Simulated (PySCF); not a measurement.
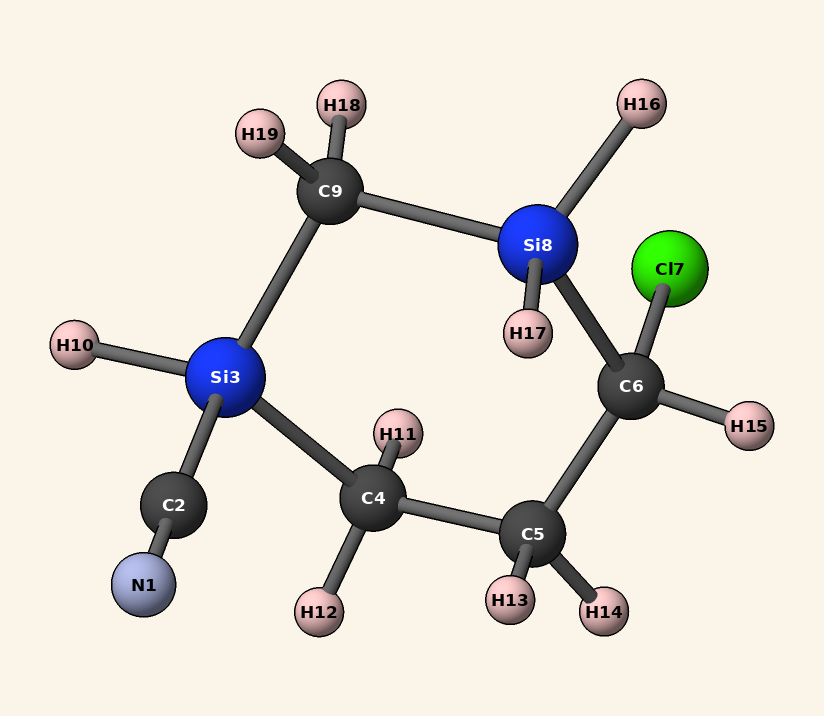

The questions are on Mulliken charges. The computed structure is the end point of a GFN2-xTB optimisation. No frequency run is at hand to confirm it as a minimum. Level of theory: PBE0/pcSseg-1, gas phase (PySCF 2.14.0).

Q: Which atom carries the highest charge (most positive or least negative)?

A: Si3 (0.88 e).

Q: And the lowest?

A: C9 (−0.84 e).

Give the Mulliken charges atom by atom.

| atom | value (e) |
| --- | --- |
| N1 | −0.21 |
| C2 | −0.21 |
| Si3 | 0.88 |
| C4 | −0.54 |
| C5 | −0.18 |
| C6 | −0.50 |
| Cl7 | −0.14 |
| Si8 | 0.68 |
| C9 | −0.84 |
| H10 | −0.03 |
| H11 | 0.16 |
| H12 | 0.16 |
| H13 | 0.15 |
| H14 | 0.14 |
| H15 | 0.19 |
| H16 | −0.05 |
| H17 | −0.03 |
| H18 | 0.18 |
| H19 | 0.18 |

Mulliken values depend strongly on the basis set and can even reverse the polarity of a bond. The geometry is semi-empirical. Around Si such bond lengths and angles can be off by a tenth of an ångström or more and by several degrees, and values that hang on the shape move with them.

Timing: the PBE0/pcSseg-1 NMR shielding run behind this (19 atoms in its input) took 1.9 min of wall time on one thread of Arm Neoverse N1, with a peak memory of 0.99 GiB. The host was shared with other jobs.
